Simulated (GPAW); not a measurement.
# The band structure of SrCl₂

A single layer of SrCl₂ with a hexagonal cell, 3.3 Å from its lowest to its highest nuclei; a = 4.067 Å in the plane. The plot shows bands taken from an LDA calculation by GPAW (a plane-wave cutoff of 450 eV). Dots are the computed points. Zero is the top of the valence band.

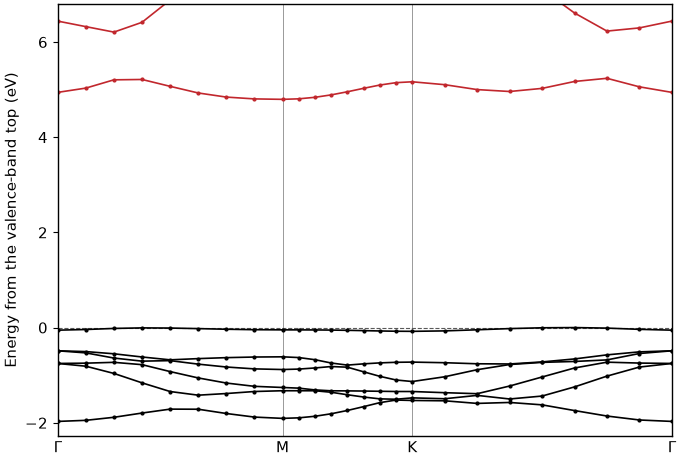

## Exercises

1. Where on the path is the highest filled state?
2. Where does the lowest empty state lie?
3. Is the gap on this path direct, and how large is it?

## Answers

1. Between Γ and K (about 37 % of the way from Γ). Another maximum, between Γ and M (about 38 % of the way from Γ), lies only 7 meV lower.
2. At M.
3. Indirect, 4.80 eV; the smallest vertical gap is 4.84 eV.

Gaps from LDA tend to fall short of measured ones, often by a third or more.

Wall times in the study that this comes from, which may hold more runs than are used here (GPAW, LDA, SrCl2, 3 atoms, cutoff 450 eV), all on 4 MPI ranks of Arm Neoverse V2, shared host:

| run | k-mesh | wall time |
| --- | --- | --- |
| SCF | 9×9×1 | 7.1 s |
| bands | – | 12 s |

Each time is that of one step. Some steps read the files of earlier runs, which need not all be listed here.
